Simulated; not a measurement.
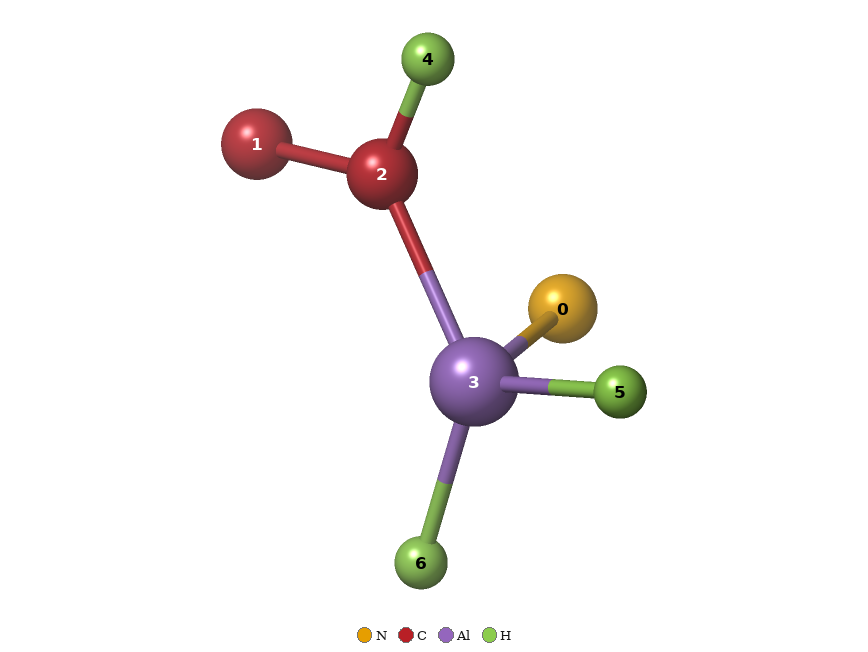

Starting geometry of the run. Atoms are numbered from 0, in the order of the input.

Input:

```yaml
crystal:
  periodic: [false, false, false]
  atoms:
    - {symbol: N, position_ang: [-1.360152, 0.459773, 1.135655]}
    - {symbol: C, position_ang: [0.702808, -1.315340, 0.764055]}
    - {symbol: C, position_ang: [0.592849, 0.013446, 0.365426]}
    - {symbol: Al, position_ang: [-0.752007, 0.769362, -0.658980]}
    - {symbol: H, position_ang: [1.409715, 0.644980, 0.716481]}
    - {symbol: H, position_ang: [-0.712279, 2.344374, -1.025312]}
    - {symbol: H, position_ang: [-2.023951, -0.021699, -1.253911]}
basis:
  gaussian: {orbitals: def2-SVPD}
total_charge: -1
hamiltonian: {xc: pbe, dispersion: d4}
relax: {f_tol: 0.03, max_steps: 250}
```

It was started with:

```sh
dft run in.yaml --threads 2 --pin off --events-out ev --progress --plain --max-ram 4352MiB
```

Output (its end):

```
mean field -10194.48400293 eV, -374.6403770382 hartree, gradient 2.4e-5 eV, S^2 0.000000; 1 other end points of the search recorded, 0 dependent functions left out
the calculation of the forces begins
reference -10194.48405814 eV, -374.6403790670 hartree; 18, 18 occupied and 90, 90 virtual orbitals, 934 factors
Total energy: -10194.65471421 eV, -374.6466505622 hartree
Atom 0 at    -0.641750     0.452874     1.155433 Å, force    -0.004806    -0.002587    -0.004832 eV/Å
Atom 1 at     0.469834    -0.667150    -0.124443 Å, force     0.003036    -0.007759    -0.004018 eV/Å
Atom 2 at     0.680754     0.207923     0.916805 Å, force     0.007783     0.010796     0.012851 eV/Å
Atom 3 at    -1.069536     0.528432    -0.722132 Å, force    -0.002478     0.004540     0.010390 eV/Å
Atom 4 at     1.547143     0.509836     1.546057 Å, force    -0.001743    -0.004454    -0.006192 eV/Å
Atom 5 at    -0.628242     1.909862    -1.460863 Å, force    -0.002269    -0.002188    -0.003613 eV/Å
Atom 6 at    -2.501221    -0.046882    -1.267442 Å, force     0.000477     0.001652    -0.004586 eV/Å
Dipole moment:     0.330853     0.218495     0.278127 e Å
```

Time and hardware: the run behind this (7 atoms in its input) took 29 s of wall time on 2 threads of Arm Neoverse V1. The host was shared, and the program was a development build.
